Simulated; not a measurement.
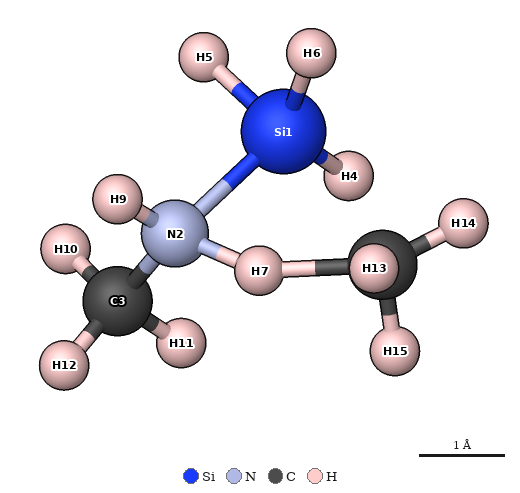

C2H11NSi, before the constrained relaxation. The picture is a ball-and-stick view, seen at a tilt.

The reaction that was planned forms Si1–C8, N2–H7 and breaks Si1–N2, H7–C8 (atoms numbered from 1 in input order).

Theory: RKS PBE0-D4/def2-SVP.

Input
```yaml
crystal:
  periodic: [false, false, false]
  atoms:
    - {symbol: Si, position_ang: [-0.991900, -0.008600, 0.857300]}
    - {symbol: N, position_ang: [-0.040800, -0.702100, -0.584700]}
    - {symbol: C, position_ang: [-0.290600, -0.130100, -1.892900]}
    - {symbol: H, position_ang: [-1.179700, 1.431900, 0.745400]}
    - {symbol: H, position_ang: [-2.354400, -0.446800, 0.379700]}
    - {symbol: H, position_ang: [-0.863000, -0.901400, 2.002100]}
    - {symbol: H, position_ang: [0.837500, -0.229600, 0.086800]}
    - {symbol: C, position_ang: [1.252000, 0.527200, 1.279100]}
    - {symbol: H, position_ang: [-0.068700, -1.713800, -0.641300]}
    - {symbol: H, position_ang: [-1.309500, -0.334500, -2.230000]}
    - {symbol: H, position_ang: [-0.165000, 0.948600, -1.822600]}
    - {symbol: H, position_ang: [0.409300, -0.516200, -2.637000]}
    - {symbol: H, position_ang: [1.979900, -0.239900, 1.558900]}
    - {symbol: H, position_ang: [1.014700, 1.031400, 2.216400]}
    - {symbol: H, position_ang: [1.770400, 1.283900, 0.682900]}
basis:
  gaussian: {orbitals: def2-SVP}
hamiltonian: {xc: pbe0, dispersion: d4}
relax: {f_tol: 0.04, max_steps: 150, escape_saddle: false, constraints: [{distance: [0, 7]}, {distance: [1, 6]}, {distance: [0, 1]}, {distance: [6, 7]}]}
```

Command:
```bash
dft run in.yaml --threads 8 --pin off --events-out ev --progress --plain --max-ram 19148MiB
```

Question: Where does the constrained relaxation end?

Answer: The largest moves after the best rigid fit, 0.14 Å, are those of H6 and H14. By element the largest moves are H 0.14 Å, N 0.04 Å, Si 0.04 Å, C 0.04 Å. Among the contacts that change: Si1–H4 1.457 → 1.490 Å, Si1–H5 1.509 → 1.530 Å, C8–H13 1.094 → 1.107 Å, C3–H10 1.093 → 1.102 Å. Among the angles between lasting bonds that change: H4–Si1–H6 132.6° → 121.7°, N2–Si1–H6 109.6° → 115.8°, Si1–N2–H7 78.1° → 74.6°. After 5 geometry steps the energy has fallen by 0.147 eV. The largest force component left free by the constraints goes from 0.76 to 0.03 eV/Å.

Step by step:

```json
{"step": "0", "E − E(0), eV": "0.0000", "largest force component, eV/Å": "0.7586"}
{"step": "1", "E − E(0), eV": "-0.1331", "largest force component, eV/Å": "0.1891"}
{"step": "2", "E − E(0), eV": "-0.1399", "largest force component, eV/Å": "0.1572"}
{"step": "3", "E − E(0), eV": "-0.1459", "largest force component, eV/Å": "0.0531"}
{"step": "4", "E − E(0), eV": "-0.1463", "largest force component, eV/Å": "0.0532"}
{"step": "5", "E − E(0), eV": "-0.1470", "largest force component, eV/Å": "0.0297"}
```

Final geometry:

```xyz
15

Si   -0.9688   -0.0354    0.8394
N    -0.0390   -0.7184   -0.6214
C    -0.2978   -0.1313   -1.9305
H    -1.1586    1.4422    0.8395
H    -2.3442   -0.4962    0.3527
H    -0.8435   -0.8089    2.1078
H     0.7981   -0.2329    0.0922
C     1.2699    0.5170    1.2674
H    -0.0602   -1.7396   -0.6466
H    -1.3462   -0.2641   -2.2414
H    -0.0891    0.9479   -1.8829
H     0.3589   -0.5717   -2.6947
H     2.0397   -0.2106    1.5893
H     0.8893    0.9685    2.1966
H     1.7918    1.3335    0.7327
```

The end point in the same view:

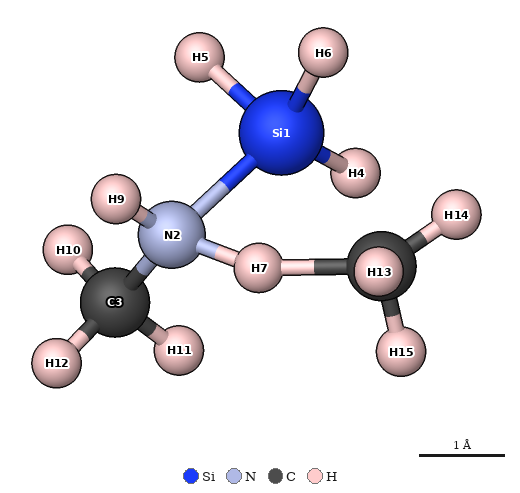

Cost: the PBE0-D4/def2-SVP run behind this (15 atoms in its input) took 6.5 s of wall time on 8 threads of Arm Neoverse V2. The host was shared with other jobs. The program was a development build.
